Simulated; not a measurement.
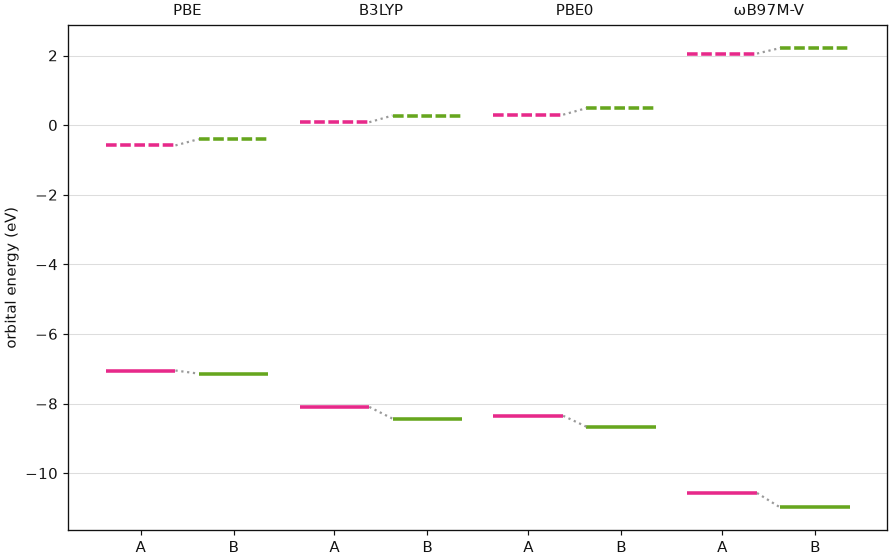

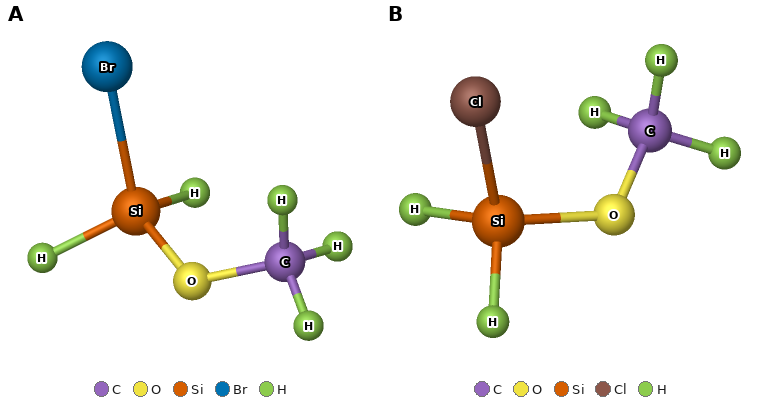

One change: A, CH₅BrOSi (SMILES CO[SiH2]Br), becomes B, CH₅ClOSi (SMILES CO[SiH2]Cl). Br on Si is replaced by Cl. HOMO (solid) and LUMO (dashed) computed in def2-TZVPP at PBE0-D4/def2-TZVP geometries, both minima by their frequencies, gas phase. Empty levels above zero depend strongly on the basis.

**What does the change do to HOMO and LUMO?**

PBE: the HOMO falls by 0.09 eV, the LUMO rises by 0.18 eV, and the separation goes from 6.47 to 6.74 eV. B3LYP: the HOMO falls by 0.34 eV, the LUMO rises by 0.19 eV, and the separation goes from 8.18 to 8.71 eV. PBE0: the HOMO falls by 0.31 eV, the LUMO rises by 0.19 eV, and the separation goes from 8.65 to 9.15 eV. ωB97M-V: the HOMO falls by 0.42 eV, the LUMO rises by 0.16 eV, and the separation goes from 12.62 to 13.20 eV.

**Do the functionals agree on the effect?**

They agree on the direction for both levels; the HOMO shift lies between −0.42 and −0.09 eV and the LUMO shift between 0.16 and 0.19 eV, while the separations themselves differ by up to 6.5 eV between functionals.

Note: one conformer of each flexible molecule.
